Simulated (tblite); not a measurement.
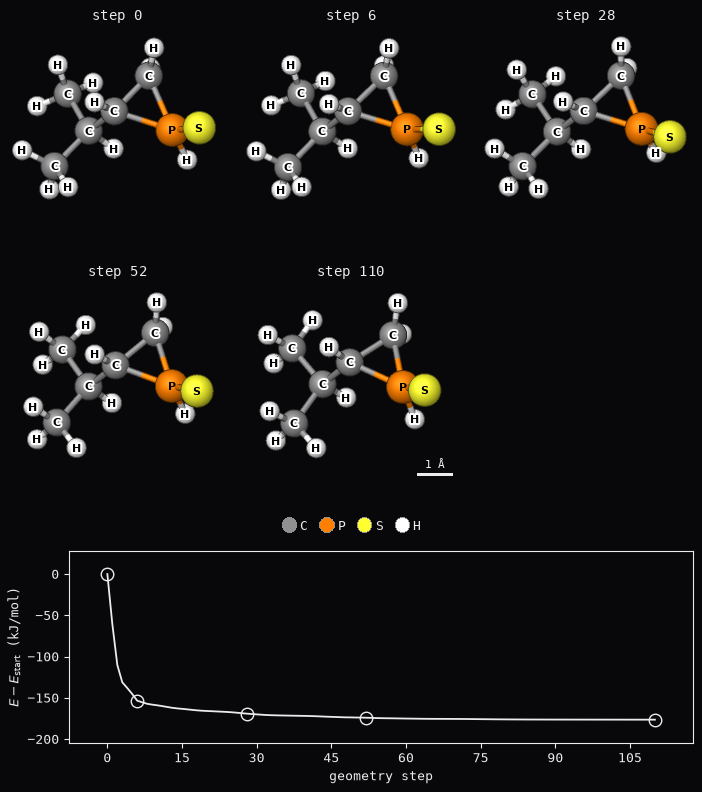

Frames of a relaxation of C5H11PS, marked on the history of the run. The picture is a ball-and-stick view, seen at a tilt.

Method: GFN2-xTB geometry optimisation, gas phase in tblite 0.8.0. 

Describe the path.

Answer. The energy falls by 176.4 kJ/mol in 110 geometry steps. An H atom moves most after the best rigid fit: 0.82 Å. By element the largest moves are H 0.82 Å, S 0.66 Å, C 0.35 Å, P 0.30 Å. Some distances before and after: P–S 1.723 → 1.935 Å, C–H 1.127 → 1.087 Å, C–C 1.506 → 1.543 Å, C–C 1.497 → 1.528 Å. Bond angles that change, for instance: C–P–H 118.3° → 104.5°, C–P–S 113.4° → 126.0°, C–P–H 116.7° → 105.3°. Groups turn about C–C by about 30°, C–C by about 25°. Cost: 0.8 s on 1 thread of Arm Neoverse V1 (shared host). From step 0 to 6: the S atom moves most (0.31 Å), energy −153.5 kJ/mol. From step 6 to 28: an H atom moves most (0.29 Å), energy −15.7 kJ/mol. From step 28 to 52: an H atom moves most (0.33 Å), energy −4.96 kJ/mol. From step 52 to 110: H atoms move most (0.28 Å), energy −2.35 kJ/mol.

```
step  E − E(0), kJ/mol
   0              0.00
   1            -60.61
   2           -110.21
   3           -131.17
   4           -138.11
   5           -145.35
   6           -153.46
   7           -155.38
   8           -157.22
   9           -158.22
  10           -159.03
  15           -163.33
  21           -166.19
  26           -168.01
  31           -170.44
  36           -171.47
  42           -172.30
  47           -173.47
  52           -174.09
  57           -174.79
  63           -175.33
  68           -175.51
  73           -175.70
  78           -176.02
  84           -176.24
  89           -176.32
  94           -176.36
  99           -176.39
 105           -176.42
 110           -176.45
```
